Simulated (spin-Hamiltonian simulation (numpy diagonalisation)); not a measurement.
# χT and magnetisation of a carbon triplet

Computed from a spin Hamiltonian for a carbon triplet in a powder, as isolated centres without exchange between them. Spin S = 1; g = 2.0036, 2.0029 and 2.0034 along x, y and z; D = 270 MHz; E = 27.0 MHz. χ is taken as moment over field at 1 T.

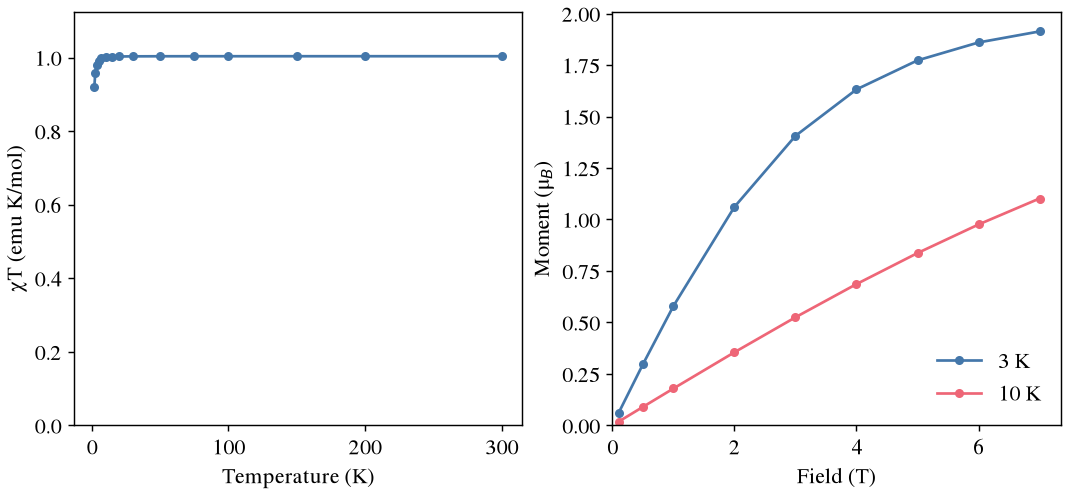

At 300 K χT is 1.004 emu K/mol, an effective moment of 2.83 μ_B. Free spins with S = 1 and these g values give the same: N_A μ_B² g² S(S + 1)/3k_B = 1.004. On cooling to 1.8 K it falls by 8.3 %. The field of 1 T used here begins to saturate the spins at such temperatures, which accounts for it. At 3 K and 7 T the moment is 1.91 μ_B, close to the saturation value g S = 2.00 μ_B.
